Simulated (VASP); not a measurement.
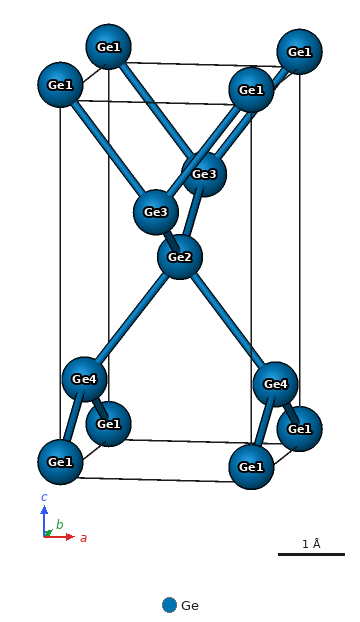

The structure (ball-and-stick view of the cell of the calculation, set on other vectors, seen slightly off an axis; atoms are numbered from 1 in the order of the input). An atom can appear more than once, as a periodic image. Near neighbours in the periodic cell (some may lie outside the picture): Ge has 4 Ge at 2.27 to 2.42 Å.

# Run report: Ge, potential calculation (part 1 of 2)

Ge (Imma, 4 atoms in the cell), computed with Kohn-Sham DFT of a periodic cell, LDA, VASP PAW LDA potentials, recommended, no spin polarisation (VASP 6.6.1).

The structure was built on a prototype by a generator; it need not be a known phase.

INCAR
```
PREC = Accurate ; ENCUT = 220
EDIFF = 1E-7 ; ISMEAR = 0
SIGMA = 0.02 ; LREAL = False
LASPH = True ; NELM = 60
ALGO = Fast ; ISIF = 2
LWAVE = False ; LCHARG = True
GGA = CA ; LVHAR = True
```

KPOINTS
```
Automatic mesh
0
Gamma
  3 2 3
```

POSCAR
```
Ge                                      
1.0
    4.0937264739      0.0000000000      0.0000000000
    0.0000000000      5.7894035000      0.0000000000
    0.0000000000      0.0000000000      2.9488310366
  Ge            
     4
Direct
     1.0000000000000000    0.9593433336689945    0.0000000000000000
     0.5000000000000000    0.4593433336689946    0.5000000000000000
     0.0000000000000000    0.2906566663310054    0.5000000000000000
     0.5000000000000000    0.7906566663310055    0.0000000000000000
```

Command:
```bash
cat potpaw_LDA.64/Ge_d/POTCAR > POTCAR
mpirun -np 1 vasp_std > vasp.out
```

OSZICAR
```
N       E                     dE             d eps       ncg     rms          rms(c)
DAV:   1     0.350048111839E+03    0.35005E+03   -0.19101E+04   576   0.246E+03
DAV:   2     0.222340177476E+02   -0.32781E+03   -0.32344E+03   528   0.492E+02
DAV:   3    -0.167613380600E+02   -0.38995E+02   -0.38723E+02   623   0.129E+02
DAV:   4    -0.175786525858E+02   -0.81731E+00   -0.81658E+00   565   0.218E+01
DAV:   5    -0.175874871720E+02   -0.88346E-02   -0.88319E-02   607   0.207E+00    0.591E+00
RMM:   6    -0.171944020072E+02    0.39309E+00   -0.37884E-01   648   0.611E+00    0.314E+00
RMM:   7    -0.170650445936E+02    0.12936E+00   -0.31886E-01   649   0.532E+00    0.252E-01
RMM:   8    -0.170620372205E+02    0.30074E-02   -0.30414E-02   631   0.130E+00    0.131E-01
RMM:   9    -0.170623295486E+02   -0.29233E-03   -0.30690E-03   659   0.383E-01    0.848E-02
RMM:  10    -0.170623919583E+02   -0.62410E-04   -0.67979E-04   661   0.197E-01    0.136E-02
RMM:  11    -0.170623986740E+02   -0.67157E-05   -0.21222E-04   660   0.109E-01    0.678E-03
RMM:  12    -0.170624040536E+02   -0.53796E-05   -0.59682E-05   730   0.518E-02    0.637E-03
RMM:  13    -0.170624047625E+02   -0.70899E-06   -0.91084E-06   667   0.224E-02    0.122E-03
RMM:  14    -0.170624049486E+02   -0.18607E-06   -0.27211E-06   639   0.120E-02    0.220E-03
RMM:  15    -0.170624050115E+02   -0.62848E-07   -0.73274E-07   518   0.552E-03
   1 F= -.17062405E+02 E0= -.17062405E+02  d E =-.818039E-21
```

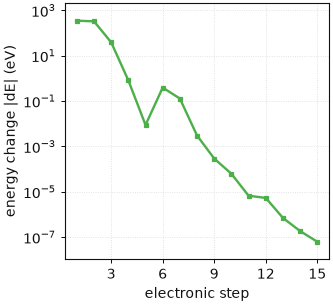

Convergence of the self-consistent field: energy change |dE| against the electronic step. It takes 15 electronic steps. The density is held fixed in the first few steps, and dE rises again when its update begins.

Parts of OUTCAR
```
PREC = Accurate
   ENCUT = 220
   EDIFF = 1E-7
   ISMEAR = 0
   LREAL = False
   LASPH = True
   NELM = 60
   ISIF = 2
   GGA = CA

 ion  position               nearest neighbor table
   1  0.000  0.959  0.000-   4 2.27   4 2.27   3 2.42   3 2.42
   2  0.500  0.459  0.500-   3 2.27   3 2.27   4 2.42   4 2.42
   3  0.000  0.291  0.500-   2 2.27   2 2.27   1 2.42   1 2.42
   4  0.500  0.791  0.000-   1 2.27   1 2.27   2 2.42   2 2.42

  LATTYP: Found a simple orthorhombic cell.
 ALAT       =     2.9488310366
 B/A-ratio  =     1.3882539973
 C/A-ratio  =     1.9632876310

  Lattice vectors:

 A1 = (   0.0000000000,   0.0000000000,   2.9488310366)
 A2 = (   4.0937264739,   0.0000000000,   0.0000000000)
 A3 = (   0.0000000000,   5.7894035000,   0.0000000000)

Analysis of symmetry for initial positions (statically):
=====================================================================
 Subroutine PRICEL returns following result:

  LATTYP: Found a body centered orthorhombic cell.
 ALAT       =     2.9488310366
 B/A-ratio  =     1.3882539973
 C/A-ratio  =     1.9632876310

  Lattice vectors:

 A1 = (  -2.0468632370,  -2.8947017500,  -1.4744155183)
 A2 = (   2.0468632370,  -2.8947017500,   1.4744155183)
 A3 = (  -2.0468632370,   2.8947017500,   1.4744155183)

   2 primitive cells build up your supercell.

 Routine SETGRP: Setting up the symmetry group for a
 simple orthorhombic supercell.

 Subroutine GETGRP returns: Found  8 space group operations
 (whereof  4 operations were pure point group operations)
 out of a pool of  8 trial point group operations.

The static configuration has the point symmetry C_2v.
 The point group associated with its full space group is D_2h.

Analysis of symmetry for dynamics (positions and initial velocities):
=====================================================================
 Subroutine PRICEL returns following result:

  LATTYP: Found a body centered orthorhombic cell.
 ALAT       =     2.9488310366
 B/A-ratio  =     1.3882539973
 C/A-ratio  =     1.9632876310

  Lattice vectors:

 A1 = (  -2.0468632370,  -2.8947017500,  -1.4744155183)
 A2 = (   2.0468632370,  -2.8947017500,   1.4744155183)
 A3 = (  -2.0468632370,   2.8947017500,   1.4744155183)

   2 primitive cells build up your supercell.

 Routine SETGRP: Setting up the symmetry group for a
 simple orthorhombic supercell.

 Subroutine GETGRP returns: Found  8 space group operations
 (whereof  4 operations were pure point group operations)
 out of a pool of  8 trial point group operations.

The dynamic configuration has the point symmetry C_2v.
 The point group associated with its full space group is D_2h.

 Subroutine INISYM returns: Found  8 space group operations
 (whereof  4 operations are pure point group operations),
 and found     2 'primitive' translations

----------------------------------------------------------------------------------------

                                     Primitive cell

  volume of cell :      34.9440

  direct lattice vectors                    reciprocal lattice vectors
    -2.046863237 -2.894701750 -1.474415518    -0.244276213 -0.172729367  0.000000000
     2.046863237 -2.894701750  1.474415518     0.000000000 -0.172729367  0.339117429
    -2.046863237  2.894701750  1.474415518    -0.244276213  0.000000000  0.339117429

  length of vectors
     3.839641709  3.839641709  3.839641709     0.299176039  0.380573337  0.417937195

  position of ions in fractional coordinates (direct lattice)
     0.040656666  0.040656666  0.000000000
     0.709343334  0.209343334  0.500000000

  ion indices of the primitive-cell ions
   primitive index   ion index
                 1           1
                 2           4

----------------------------------------------------------------------------------------

 KPOINTS: Automatic mesh

Automatic generation of k-mesh.
 Grid dimensions read from file:
 generate k-points for:    3    2    3

 Generating k-lattice:

  Cartesian coordinates                     Fractional coordinates (reciprocal lattice)
     0.081425404  0.000000000  0.000000000     0.333333333  0.000000000  0.000000000
     0.000000000  0.086364683  0.000000000     0.000000000  0.500000000  0.000000000
     0.000000000  0.000000000  0.113039143     0.000000000  0.000000000  0.333333333

  Length of vectors
     0.081425404  0.086364683  0.113039143

  Shift w.r.t. Gamma in fractional coordinates (k-lattice)
     0.000000000  0.000000000  0.000000000

 Subroutine IBZKPT returns following result:
 ===========================================

 Found      8 irreducible k-points:

 Following reciprocal coordinates:
            Coordinates               Weight
  0.000000  0.000000  0.000000      1.000000
  0.333333  0.000000  0.000000      2.000000
  0.000000  0.500000  0.000000      1.000000
  0.333333  0.500000  0.000000      2.000000
  0.000000  0.000000  0.333333      2.000000
  0.333333  0.000000  0.333333      4.000000
  0.000000  0.500000  0.333333      2.000000
  0.333333  0.500000  0.333333      4.000000
   k-points           NKPTS =      8   k-points in BZ     NKDIM =      8   number of bands    NBANDS=     33
   number of dos      NEDOS =    301   number of ions     NIONS =      4
   total plane-waves  NPLWV =   7840
   dimension x,y,z NGX =    20 NGY =   28 NGZ =   14
   dimension x,y,z NGXF=    40 NGYF=   56 NGZF=   28
   ions per type =               4
   NGX,Y,Z   is equivalent  to a cutoff of   8.12,  8.04,  7.89 a.u.
   NGXF,Y,Z  is equivalent  to a cutoff of  16.24, 16.08, 15.79 a.u.
 SYSTEM =  unknown system
   PREC   = accura    normal or accurate (medium, high low for compatibility)
   ISTART =      0    job   : 0-new  1-cont  2-samecut
   ICHARG =      2    charge: 1-file 2-atom 10-const
   ISPIN  =      1    spin polarized calculation?
   LNONCOLLINEAR =      F non collinear calculations
   LSORBIT =      F    spin-orbit coupling
   LASPH  =      T    aspherical Exc in radial PAW
   ENCUT  =  220.0 eV  16.17 Ry    4.02 a.u.   4.95  7.00  3.57*2*pi/ulx,y,z
   NELM   =     60;   NELMIN=  2; NELMDL= -5     # of ELM steps
   EDIFF  = 0.1E-06   stopping-criterion for ELM
   LREAL  =      F    real-space projection
   EDIFFG = 0.1E-05   stopping-criterion for IOM
   NSW    =      0    number of steps for IOM
   IBRION =     -1    ionic relax: 0-MD 1-quasi-New 2-CG
   NFREE  =      0    steps in history (QN), initial steepest desc. (CG)
   ISIF   =      2    stress and relaxation
   ISYM   =      2    0-nonsym 1-usesym 2-fastsym
   POTIM  = 0.5000    time-step for ionic-motion
   TEBEG  =    0.0;   TEEND  =   0.0 temperature during run
   PSTRESS=    0.0 pullay stress
   NELECT =      56.0000    total number of electrons
   NUPDOWN=      -1.0000    fix difference up-down
   EMIN   =  10.00;   EMAX   =-10.00  energy-range for DOS
   EFERMI =   0.00;   METHOD = LEGACY
   ISMEAR =     0;   SIGMA  =   0.02  broadening in eV -4-tet -1-fermi 0-gaus
   EFERMI_NEDOS =   21; number of points for ismear=-14 and -15
   IALGO  =     68    algorithm
   IMIX   =      4    mixing-type and parameters
     AMIX     =   0.40;   BMIX     =  1.00
     AMIX_MAG =   1.60;   BMIX_MAG =  1.00
  volume/ion in A,a.u.               =      17.47       117.91
  Fermi-wavevector in a.u.,A,eV,Ry     =   1.520559  2.873440 31.458034  2.312100
  Thomas-Fermi vector in A             =   2.629393
   LORBIT       =      0    0 simple, 1 ext, 2 COOP (PROOUT), +10 PAW based schemes
   GGA     = CA    functional components
   LHFCALC =     F    Hartree Fock is set to
   AEXX    =    0.0000 exact exchange contribution
   IVDW    =     0    specifies the selected vdW correction
   LEPSILON=     F    determine dielectric tensor
   LRPA    =     F    only Hartree local field effects (RPA)
 non-spin polarized calculation
 RMM-DIIS sequential band-by-band and
 Gauss-broadening in eV      SIGMA  =   0.02
  energy-cutoff  :      220.00
  volume of cell :       69.89
 maximum number of plane-waves:       534
 NGX is ok and might be reduce to    20
   NGX =  9   NGY = 15   NGZ =  7

 number of electron      55.9999928 magnetization

 Free energy of the ion-electron system (eV)
  ---------------------------------------------------
  ext. energy  EPLUGINS =         0.00000000
  ---------------------------------------------------
  free energy    TOTEN  =       -17.06240501 eV

  energy without entropy =      -17.06240501  energy(sigma->0) =      -17.06240501

 E-fermi :   7.8536     XC(G=0): -11.6954     alpha+bet :-13.3799

 val. band max:        7.7242147374   @ k =   0.0000   0.0000   0.3333
 cond. band min:       8.3546520879   @ k =   0.3333   0.5000   0.3333
 fundamental gap:      0.6304373505
 Fermi energy:         7.8536342404

 k-point     1 :       0.0000    0.0000    0.0000
  band No.  band energies     occupation
      1     -18.6181      2.00000
      2     -18.5806      2.00000
      3     -18.4633      2.00000
      4     -18.4343      2.00000
      5     -18.3860      2.00000
      6     -18.3827      2.00000
      7     -18.3657      2.00000
      8     -18.3392      2.00000
      9     -18.3317      2.00000
     10     -18.3079      2.00000
     11     -18.2858      2.00000
     12     -18.2749      2.00000
     13     -18.2267      2.00000
     14     -18.2227      2.00000
     15     -18.1896      2.00000
     16     -18.1714      2.00000
     17     -18.1612      2.00000
     18     -18.1596      2.00000
     19     -18.0874      2.00000
     20     -18.0713      2.00000
     21      -7.3783      2.00000
     22      -3.5896      2.00000
     23      -3.0049      2.00000
     24       1.9840      2.00000
     25       4.8528      2.00000
     26       5.2419      2.00000
     27       5.9047      2.00000
     28       5.9972      2.00000
     29       8.8183      0.00000
     30       9.1737      0.00000
     31      11.9245      0.00000
     32      12.6277      0.00000
     33      13.0686      0.00000
```

Timing: the VASP run behind this (4 atoms in its input) needed 6.7 s of wall time on one MPI rank of AMD EPYC 7R13 (Zen 3). The host was shared with other jobs.
